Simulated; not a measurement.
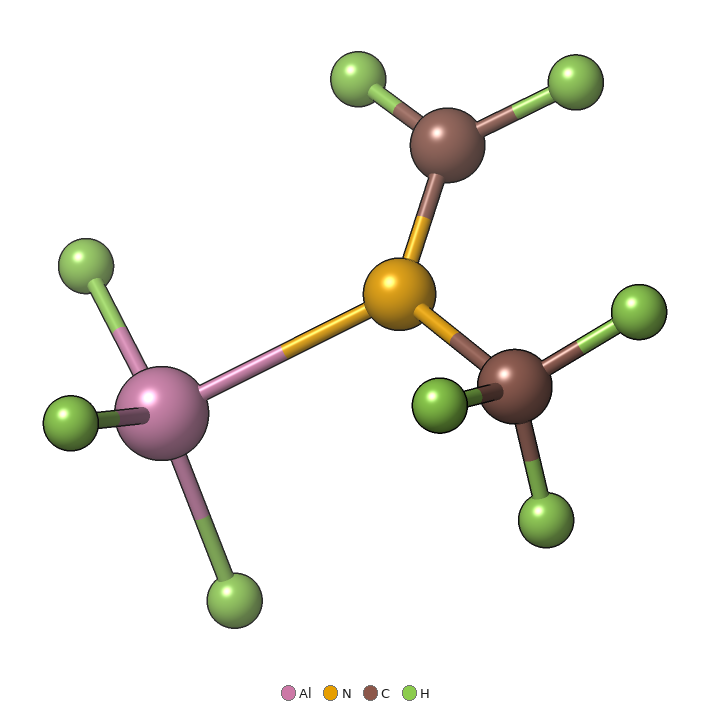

Figure made from data computed with an electronic-structure code.

Rendered structure (ball-and-stick style).

Description:

Formula C₂H₈AlN. The point group is Cs. Coordination: 1 Al tetrahedral; 1 N trigonal planar; 1 C tetrahedral; 1 C trigonal planar.

Run time: a run of the PBE0-D4/def2-TZVP calculation behind this (12 atoms in its input) took 55 s of wall time on 4 threads of Arm Neoverse V2. The host was shared with other jobs. The program was a development build.
